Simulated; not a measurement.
**CH5BFN: molecular dynamics**

Purpose: to follow the molecule's vibrations and see whether its bonds hold. The start is relaxed first. Runs: 150 steps of 1 fs at constant energy, with velocities drawn for 2000 K; 150 steps of 0.25 fs under a Nosé-Hoover thermostat at 3000 K. SMILES of the start: CB(N)F.

All numbers below are computed with an electronic-structure code (RHF/def2-SVP).

### Step 1. Starting point

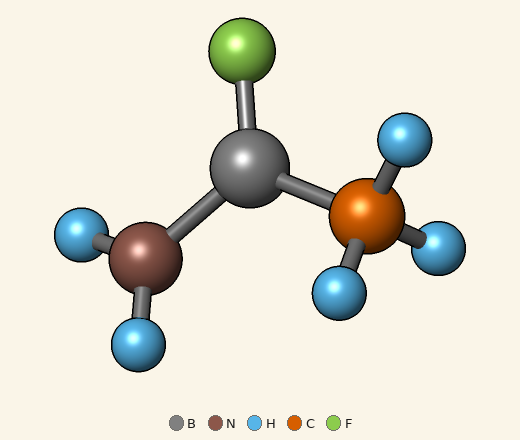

Start, viewed from a chosen angle; boron grey, nitrogen brown, hydrogen blue, carbon orange, fluorine green.

As a file:

```xyz
9

B     0.0000    0.0000    0.0000
N     0.0000    0.0000    1.5500
H    -0.8770   -0.2713    2.0800
H     0.8770    0.2713    2.0800
C     1.3856    0.0000   -0.8000
H     1.7152   -1.0462   -0.9702
H     1.2491    0.5080   -1.7774
H     2.1552    0.5381   -0.2082
F    -1.1431    0.0000   -0.6600
```

### Step 2. Relaxing the start

Input file input.yaml:

```yaml
crystal:
  periodic: [false, false, false]
  atoms:
    - { symbol: B, position_ang: [0.0, 0.0, 0.0] }
    - { symbol: "N", position_ang: [0.0, 0.0, 1.55] }
    - { symbol: H, position_ang: [-0.877, -0.2713, 2.08] }
    - { symbol: H, position_ang: [0.877, 0.2713, 2.08] }
    - { symbol: C, position_ang: [1.3856, 0.0, -0.8] }
    - { symbol: H, position_ang: [1.7152, -1.0462, -0.9702] }
    - { symbol: H, position_ang: [1.2491, 0.508, -1.7774] }
    - { symbol: H, position_ang: [2.1552, 0.5381, -0.2082] }
    - { symbol: F, position_ang: [-1.1431, 0.0, -0.66] }
basis:
  gaussian: { orbitals: def2-SVP }
hamiltonian:
  xc: hf
relax:
  f_tol: 0.02
  max_steps: 40
```

On the command line:

```bash
$ dft run input.yaml --threads 1 --pin off --max-ram 2048MiB --backend cpu --events-out ev --progress --plain --runs-dir out
```

Log, shortened:

```text
Warning: RAYON_NUM_THREADS=1 ignored (pool sized by the plan → 1); use --threads N
[...]
Functional definition: HF
[...]
905 factors; integrals over basis functions are off by at most 3.8e-4 eV
[...]
mean field -5967.04468213 eV, -219.2848474601 hartree, gradient 9.7e-6 eV, S^2 0.000000; 0 other end points of the search recorded, 0 dependent functions left out
[...]
reference -5967.04468213 eV, -219.2848474601 hartree; 16, 16 occupied and 65, 65 virtual orbitals, 905 factors
relax step   1: F+E_penalty+E_count = -5967.04468213 eV  Δ(F+E_penalty+E_count) = +0.000e0 eV  max|allowed force component| = 3.879e0 eV/Å  Δτ_max = 0.0000 Å  (28 SCF iters, accepted)
[...]
relax step   3: F+E_penalty+E_count = -5967.72397304 eV  Δ(F+E_penalty+E_count) = -7.075e-2 eV  max|allowed force component| = 1.115e0 eV/Å  Δτ_max = 0.0653 Å  (23 SCF iters, accepted)
[...]
relax step   5: F+E_penalty+E_count = -5967.75581065 eV  Δ(F+E_penalty+E_count) = -1.166e-2 eV  max|allowed force component| = 3.211e-1 eV/Å  Δτ_max = 0.1150 Å  (29 SCF iters, accepted)
[...]
relax step   7: F+E_penalty+E_count = -5967.76180991 eV  Δ(F+E_penalty+E_count) = -8.856e-4 eV  max|allowed force component| = 4.899e-2 eV/Å  Δτ_max = 0.0336 Å  (22 SCF iters, accepted)
[...]
relax step   9: F+E_penalty+E_count = -5967.76212204 eV  Δ(F+E_penalty+E_count) = -2.298e-4 eV  max|allowed force component| = 6.699e-2 eV/Å  Δτ_max = 0.0115 Å  (23 SCF iters, accepted)
[...]
relax step  10: F+E_penalty+E_count = -5967.76245659 eV  Δ(F+E_penalty+E_count) = -3.346e-4 eV  max|allowed force component| = 4.331e-3 eV/Å  Δτ_max = 0.0096 Å  (23 SCF iters, accepted)
905 factors; integrals over basis functions are off by at most 3.3e-4 eV
[...]
mean field -5967.76245659 eV, -219.3112251851 hartree, gradient 2.6e-5 eV, S^2 0.000000; 1 other end points of the search recorded, 0 dependent functions left out
[...]
reference -5967.76245659 eV, -219.3112251851 hartree; 16, 16 occupied and 65, 65 virtual orbitals, 905 factors
Total energy: -5967.76245659 eV, -219.3112251851 hartree
Atom 0 at     0.060674    -0.103058     0.092176 Å, force    -0.000297     0.000103     0.001150 eV/Å
Atom 1 at    -0.013794     0.080266     1.474405 Å, force    -0.002979    -0.000188     0.000071 eV/Å
Atom 2 at    -0.873655    -0.004636     1.976767 Å, force     0.003960     0.000261    -0.001703 eV/Å
Atom 3 at     0.775899     0.303672     2.040556 Å, force     0.000306     0.001211     0.002432 eV/Å
Atom 4 at     1.384827     0.014023    -0.760761 Å, force     0.000829    -0.000110    -0.002194 eV/Å
Atom 5 at     1.583042    -0.933757    -1.269436 Å, force    -0.000375     0.001316    -0.000849 eV/Å
Atom 6 at     1.258319     0.767851    -1.542880 Å, force     0.001055    -0.000543     0.001051 eV/Å
Atom 7 at     2.264524     0.276018    -0.170938 Å, force     0.001832    -0.000269     0.001186 eV/Å
Atom 8 at    -1.077836    -0.400480    -0.545689 Å, force    -0.004331    -0.001781    -0.001143 eV/Å
Dipole moment:     0.239025     0.100229     0.405196 e Å
```

It took 13 s on 1 thread of Arm Neoverse V2, shared host; peak memory 0.14 GiB.

The steps of the relaxation:

```csv
step,energy from step 1 (eV),largest force component (eV/Å)
1,0.0000,3.8793
2,-0.6085,1.9078
3,-0.6793,1.1152
4,-0.6995,0.6498
5,-0.7111,0.3211
6,-0.7162,0.0689
7,-0.7171,0.0490
8,-0.7172,0.0989
9,-0.7174,0.0670
10,-0.7178,0.0043
```

Step 1 is the start.

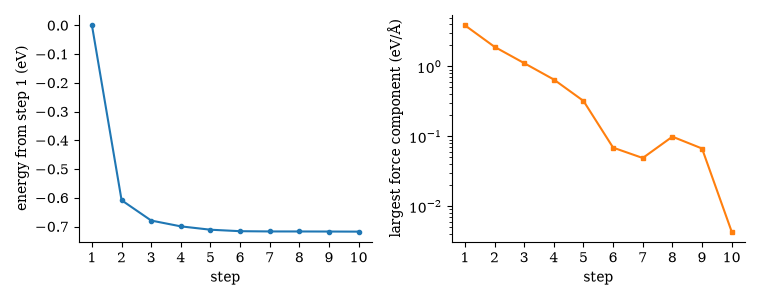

Energy and largest force along the relaxation.

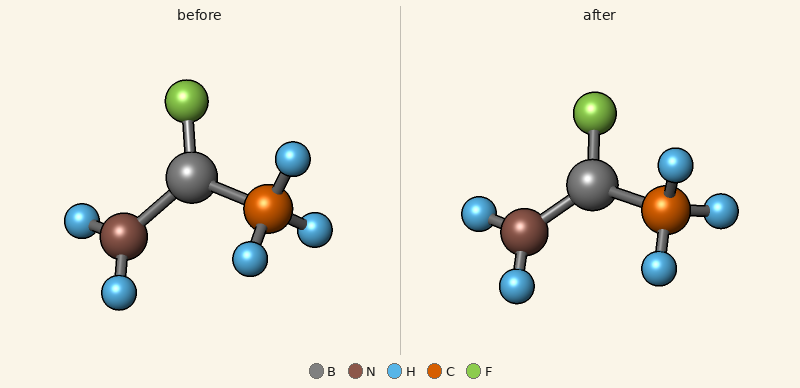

The structure before (left) and after (right), drawn at the same scale.

After: Bond lengths: B1–N2 1.396 Å, N2–H3 0.999 Å, N2–H4 0.997 Å, B1–C5 1.579 Å, C5–H6 1.094 Å, C5–H7 1.094 Å, C5–H8 1.091 Å, B1–F9 1.338 Å. Angles: B1–N2–H3 122.2°, B1–N2–H4 123.3°, H3–N2–H4 114.5°, N2–B1–C5 124.7°, N2–B1–F9 117.1°, C5–B1–F9 118.2°, B1–C5–H6 109.8°, B1–C5–H7 109.9°, B1–C5–H8 113.7°, H6–C5–H7 106.6°, H6–C5–H8 108.3°, H7–C5–H8 108.3°.

### Step 3. Run 1

150 steps of 1 fs at constant energy, with velocities drawn for 2000 K, from the relaxed start.

Input file input.yaml:

```yaml
crystal:
  periodic: [false, false, false]
  atoms:
    - { symbol: B, position_ang: [0.060674, -0.103058, 0.092176] }
    - { symbol: "N", position_ang: [-0.013794, 0.080266, 1.474405] }
    - { symbol: H, position_ang: [-0.873655, -0.004636, 1.976767] }
    - { symbol: H, position_ang: [0.775899, 0.303672, 2.040556] }
    - { symbol: C, position_ang: [1.384827, 0.014023, -0.760761] }
    - { symbol: H, position_ang: [1.583042, -0.933757, -1.269436] }
    - { symbol: H, position_ang: [1.258319, 0.767851, -1.54288] }
    - { symbol: H, position_ang: [2.264524, 0.276018, -0.170938] }
    - { symbol: F, position_ang: [-1.077836, -0.40048, -0.545689] }
basis:
  gaussian: { orbitals: def2-SVP }
hamiltonian:
  xc: hf
md:
  timestep: 1.0
  n_steps: 150
  ensemble: nve
  temperature: 2000.0
  initial_velocities: maxwell_boltzmann
  seed: 634124
```

On the command line:

```bash
$ dft run input.yaml --threads 1 --pin off --max-ram 2048MiB --backend cpu --events-out ev --progress --plain --runs-dir out
```

Log, shortened:

```text
Warning: RAYON_NUM_THREADS=1 ignored (pool sized by the plan → 1); use --threads N
[...]
[... 1 set-up line as earlier in the session ...]
[...]
901 factors; integrals over basis functions are off by at most 4.1e-4 eV
[...]
mean field -5967.76246174 eV, -219.3112253742 hartree, gradient 1.1e-5 eV, S^2 0.000000; 0 other end points of the search recorded, 0 dependent functions left out
[...]
reference -5967.76246174 eV, -219.3112253742 hartree; 16, 16 occupied and 65, 65 virtual orbitals, 901 factors
md step     0: t =     0.00 fs  T =  2000.0 K  F+E_penalty+E_count = -5967.76246174 eV  E_kin = 1.809640 eV  conserved = -5965.95282175 eV  (26 SCF iters)
[...]
md step    18: t =    18.00 fs  T =  1066.8 K  F+E_penalty+E_count = -5966.87783491 eV  E_kin = 0.965246 eV  conserved = -5965.91258940 eV  (23 SCF iters)
[...]
md step    36: t =    36.00 fs  T =  1231.7 K  F+E_penalty+E_count = -5967.01726232 eV  E_kin = 1.114448 eV  conserved = -5965.90281449 eV  (23 SCF iters)
[...]
md step    54: t =    54.00 fs  T =  1119.1 K  F+E_penalty+E_count = -5966.91857213 eV  E_kin = 1.012574 eV  conserved = -5965.90599854 eV  (23 SCF iters)
[...]
md step    72: t =    72.00 fs  T =   943.2 K  F+E_penalty+E_count = -5966.73635824 eV  E_kin = 0.853383 eV  conserved = -5965.88297540 eV  (24 SCF iters)
md step    73: t =    73.00 fs  T =   990.7 K  F+E_penalty+E_count = -5966.79823352 eV  E_kin = 0.896381 eV  conserved = -5965.90185265 eV  (23 SCF iters)
md step    74: t =    74.00 fs  T =  1141.4 K  F+E_penalty+E_count = -5966.97081283 eV  E_kin = 1.032727 eV  conserved = -5965.93808536 eV  (23 SCF iters)
```

### Step 4. The output, continued: dynamics from the start

Output, continued, shortened:

```text
md step    75: t =    75.00 fs  T =   932.1 K  F+E_penalty+E_count = -5966.76528043 eV  E_kin = 0.843385 eV  conserved = -5965.92189571 eV  (23 SCF iters)
[...]
md step    94: t =    94.00 fs  T =   934.4 K  F+E_penalty+E_count = -5966.73851012 eV  E_kin = 0.845423 eV  conserved = -5965.89308693 eV  (27 SCF iters)
[...]
md step   113: t =   113.00 fs  T =   960.1 K  F+E_penalty+E_count = -5966.79164049 eV  E_kin = 0.868713 eV  conserved = -5965.92292760 eV  (23 SCF iters)
[...]
md step   132: t =   132.00 fs  T =   742.1 K  F+E_penalty+E_count = -5966.57686270 eV  E_kin = 0.671468 eV  conserved = -5965.90539495 eV  (23 SCF iters)
[...]
md step   149: t =   149.00 fs  T =   898.1 K  F+E_penalty+E_count = -5966.71689658 eV  E_kin = 0.812630 eV  conserved = -5965.90426647 eV  (22 SCF iters)
[...]
md step   150: t =   150.00 fs  T =   578.3 K  F+E_penalty+E_count = -5966.40979932 eV  E_kin = 0.523212 eV  conserved = -5965.88658690 eV  (28 SCF iters)
Total energy: -5966.40979932 eV, -219.2615159472 hartree
Atom 0 at     0.029509    -0.094747     0.081362 Å, force     1.881100    -0.815022     0.889951 eV/Å
Atom 1 at     0.028111     0.103420     1.493578 Å, force    -4.664375    -0.767154     1.334808 eV/Å
Atom 2 at    -1.002552     0.053144     1.925232 Å, force     3.828571     0.099476    -1.190972 eV/Å
Atom 3 at     0.722174    -0.280919     2.138419 Å, force    -0.504883     0.702965    -0.919613 eV/Å
Atom 4 at     1.462516     0.016385    -0.705228 Å, force    -3.260609    -0.701999    -2.879823 eV/Å
Atom 5 at     1.619371    -1.032606    -1.290189 Å, force     0.152325     2.917024     1.397939 eV/Å
Atom 6 at     0.941822     0.762344    -1.487546 Å, force     2.093270    -1.402077     1.009074 eV/Å
Atom 7 at     2.352794     0.495918    -0.229791 Å, force    -0.930411    -0.786769    -0.386571 eV/Å
Atom 8 at    -1.120244    -0.401952    -0.589950 Å, force     1.405012     0.753555     0.745208 eV/Å
Dipole moment:     0.149658    -0.058027     0.383206 e Å
```

It took 2.1 min on 1 thread of Arm Neoverse V2, shared host; peak memory 0.14 GiB.

### Step 5. What the atoms did

One step in 11; energies are changes from step 0:

```csv
time (fs),T (K),potential energy change (meV/atom),total energy change (meV/atom)
0.0,2000,0.0,0.00
11.0,1040,101.1,4.50
22.0,1416,60.0,1.32
33.0,1164,90.9,6.79
44.0,882,116.8,4.42
55.0,934,113.9,6.75
66.0,881,117.0,4.49
77.0,489,158.2,6.30
88.0,802,127.0,6.55
99.0,604,146.9,6.55
110.0,846,121.2,5.18
121.0,886,116.6,4.56
132.0,742,131.7,5.27
143.0,1262,77.7,3.60
150.0,578,150.3,7.36
```

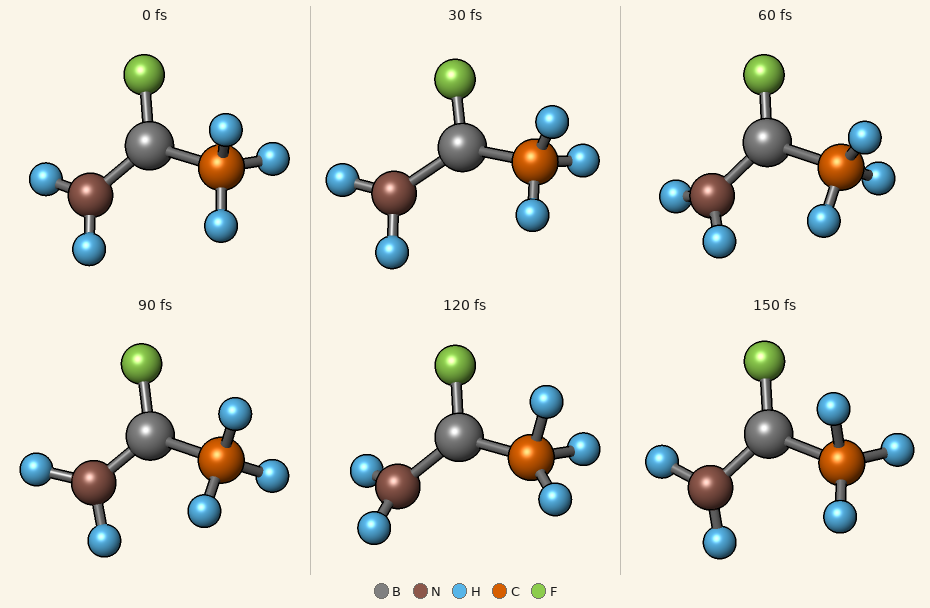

The system at six times, viewed from a chosen angle. Sticks join atoms within a bonding distance in each frame.

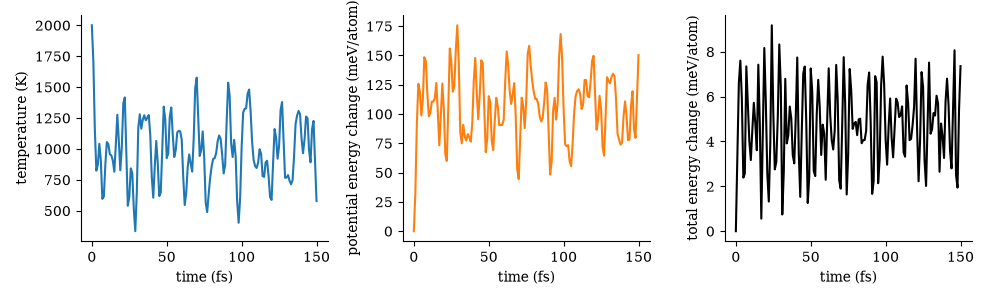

Time series of the run, each on its own scale.

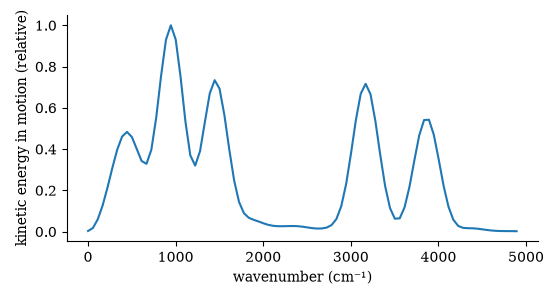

Power spectrum of the mass-weighted velocities; a run of 150 fs resolves no finer than about 440 cm⁻¹.

Maxima of the velocity power spectrum (cm⁻¹, relative height; resolution about 440 cm⁻¹): 440 (48), 950 (100), 1450 (73), 3170 (72), 3890 (54).

### Step 6. Positions and forces

Positions (Å) and forces (eV/Å):

```xyz
9
time_fs=19.0 T=827 dE=1.1344
B     0.107   -0.158    0.182    0.691    0.392   -4.540
N    -0.102    0.097    1.482    2.149   -0.050    5.350
H    -1.058   -0.039    1.854    1.620    0.265   -0.152
H     0.744    0.129    2.188   -3.352    0.025   -2.220
C     1.392   -0.006   -0.875   -3.376    1.661    4.783
H     1.660   -0.908   -1.200    0.996   -3.824   -2.313
H     1.045    0.714   -1.531   -0.869    0.908   -2.302
H     2.201    0.441   -0.433    2.524    1.020    1.462
F    -1.021   -0.365   -0.523   -0.382   -0.397   -0.069
9
time_fs=38.0 T=1274 dE=0.6875
B     0.078   -0.037    0.157    0.911   -1.086   -3.004
N    -0.038    0.038    1.519   -0.878    1.460    3.316
H    -1.059    0.064    1.792    2.417   -0.110    0.193
H     0.685    0.371    2.255   -2.401   -1.063   -2.509
C     1.400   -0.008   -0.824   -2.758    0.752    0.868
H     1.527   -1.059   -1.070    0.274    0.071   -0.714
H     1.095    0.659   -1.648    0.091   -0.909   -0.330
H     2.290    0.432   -0.470    1.284    0.192    0.949
F    -1.054   -0.396   -0.566    1.060    0.692    1.233
9
time_fs=56.0 T=990 dE=0.9635
B     0.021   -0.077    0.043    0.818    0.740    3.031
N     0.004    0.038    1.472    0.491    0.658    2.001
H    -0.712   -0.211    2.207    1.283    0.565   -2.266
H     0.811    0.516    1.920   -1.317   -1.058   -0.725
C     1.347    0.027   -0.722    3.835   -1.294   -2.634
H     1.573   -1.165   -0.951   -0.320    3.117    0.681
H     1.446    0.523   -1.799   -0.732   -0.995    2.598
H     2.225    0.437   -0.086   -1.512   -0.889   -1.148
F    -1.062   -0.377   -0.554   -2.546   -0.843   -1.537
9
time_fs=75.0 T=932 dE=0.9972
B     0.042   -0.124   -0.002   -1.232   -0.243    4.417
N     0.071    0.103    1.485   -4.208   -0.717   -4.883
H    -0.718   -0.184    2.018   -0.576    0.163    0.121
H     0.840    0.046    2.022    3.468   -0.045    1.621
C     1.442    0.008   -0.640    1.375    1.250   -4.266
H     1.994   -0.848   -1.087   -0.668   -0.161    0.989
H     1.218    0.510   -1.649    0.385   -0.061    1.268
H     2.219    0.657   -0.148   -1.230   -0.736   -0.052
F    -1.194   -0.389   -0.583    2.687    0.549    0.785
9
time_fs=94.0 T=934 dE=1.0240
B     0.064   -0.174    0.041    0.185    1.813    2.695
N    -0.053    0.047    1.465    4.276   -1.759   -4.676
H    -0.788    0.292    1.967   -4.215    0.904    2.346
H     0.788    0.084    1.940    1.450    0.375    1.301
C     1.378    0.037   -0.770    0.566    0.669    3.582
H     1.875   -0.826   -0.966    1.303   -3.557   -0.579
H     1.458    0.512   -1.672   -0.854    1.862   -2.496
H     2.099    0.509   -0.092   -0.093    0.432   -0.081
F    -1.069   -0.358   -0.512   -2.618   -0.739   -2.094
9
time_fs=112.0 T=998 dE=0.9387
B     0.091   -0.023    0.178    0.813   -1.715   -4.545
N    -0.030   -0.001    1.526    2.573    1.085    0.042
H    -0.936   -0.147    1.701   -4.177   -0.477    1.956
H     0.437    0.642    2.124    0.305   -0.228    0.239
C     1.428   -0.010   -0.810   -1.630    0.369    2.056
H     1.587   -1.048   -1.089    0.105   -0.143   -0.150
H     0.968    0.503   -1.621    0.409    0.518   -1.404
H     2.378    0.452   -0.489   -0.609   -0.149   -0.021
F    -1.080   -0.370   -0.580    2.211    0.740    1.826
9
time_fs=131.0 T=788 dE=1.1372
B     0.068   -0.075    0.166    1.009    0.651   -3.615
N    -0.096    0.048    1.509    2.001    0.229    3.214
H    -0.856   -0.396    2.035    0.941    0.785   -0.587
H     0.766    0.322    2.036   -2.027   -0.718   -0.440
C     1.341    0.009   -0.860   -1.196   -1.748    2.245
H     1.416   -1.177   -0.924    0.407    2.606   -0.766
H     1.153    0.585   -1.838    0.581   -1.217    1.802
H     2.110    0.341   -0.164    1.118    0.294   -1.124
F    -0.972   -0.351   -0.557   -2.833   -0.882   -0.729
9
time_fs=150.0 T=578 dE=1.3527
B     0.029   -0.095    0.081    1.881   -0.815    0.890
N     0.028    0.103    1.494   -4.664   -0.767    1.335
H    -1.003    0.053    1.925    3.829    0.100   -1.191
H     0.722   -0.281    2.138   -0.505    0.703   -0.920
C     1.462    0.016   -0.705   -3.261   -0.702   -2.880
H     1.619   -1.033   -1.290    0.152    2.917    1.398
H     0.942    0.762   -1.488    2.093   -1.402    1.009
H     2.353    0.496   -0.230   -0.930   -0.787   -0.387
F    -1.120   -0.402   -0.590    1.405    0.754    0.745
```

On run 1: The temperature starts at 2000 K and averages 980 K in the second half, where it ranges from 403 to 1535 K. About half is expected from a start at a minimum: kinetic energy passes into potential energy until both shares match. The total energy strays from its start by at most 9.18 meV/atom, 9.2 % of the mean kinetic energy, which is poor: the step of 1 fs is too long for the fastest motion. The bonds all hold.

### Step 7. Run 2

150 steps of 0.25 fs under a Nosé-Hoover thermostat at 3000 K, from the relaxed start. H is given a mass of 2.014 u.

Edit input.yaml of step 3 so:

```diff
@@ -17,7 +17,8 @@
 md:
-  timestep: 1.0
+  timestep: 0.25
   n_steps: 150
-  ensemble: nve
-  temperature: 2000.0
+  ensemble: nvt_nose_hoover
+  temperature: 3000.0
   initial_velocities: maxwell_boltzmann
-  seed: 634124
+  seed: 702659
+  masses: [{ species: H, mass: 2.014 }]
```

On the command line:

```bash
$ dft run input.yaml --threads 1 --pin off --max-ram 2048MiB --backend cpu --events-out ev --progress --plain --runs-dir out
```

Log, shortened:

```text
Warning: RAYON_NUM_THREADS=1 ignored (pool sized by the plan → 1); use --threads N
[...]
[... 1 set-up line as earlier in the session ...]
[...]
901 factors; integrals over basis functions are off by at most 4.1e-4 eV
[...]
mean field -5967.76246174 eV, -219.3112253742 hartree, gradient 1.1e-5 eV, S^2 0.000000; 0 other end points of the search recorded, 0 dependent functions left out
[...]
reference -5967.76246174 eV, -219.3112253742 hartree; 16, 16 occupied and 65, 65 virtual orbitals, 901 factors
md step     0: t =     0.00 fs  T =  3000.0 K  F+E_penalty+E_count = -5967.76246174 eV  E_kin = 2.714460 eV  conserved = -5965.04800176 eV  (26 SCF iters)
[...]
md step    18: t =     4.50 fs  T =  1293.4 K  F+E_penalty+E_count = -5966.21512740 eV  E_kin = 1.170310 eV  conserved = -5965.04532460 eV  (24 SCF iters)
[...]
md step    36: t =     9.00 fs  T =  1137.8 K  F+E_penalty+E_count = -5966.07223853 eV  E_kin = 1.029528 eV  conserved = -5965.04589234 eV  (23 SCF iters)
[...]
md step    54: t =    13.50 fs  T =  1616.2 K  F+E_penalty+E_count = -5966.50017560 eV  E_kin = 1.462363 eV  conserved = -5965.04656094 eV  (23 SCF iters)
[...]
md step    72: t =    18.00 fs  T =  1344.5 K  F+E_penalty+E_count = -5966.24413473 eV  E_kin = 1.216521 eV  conserved = -5965.04603907 eV  (23 SCF iters)
md step    73: t =    18.25 fs  T =  1314.8 K  F+E_penalty+E_count = -5966.21676255 eV  E_kin = 1.189617 eV  conserved = -5965.04609458 eV  (23 SCF iters)
md step    74: t =    18.50 fs  T =  1285.4 K  F+E_penalty+E_count = -5966.18971552 eV  E_kin = 1.163019 eV  conserved = -5965.04616633 eV  (23 SCF iters)
```

(Part 1 of 2 ends here.)
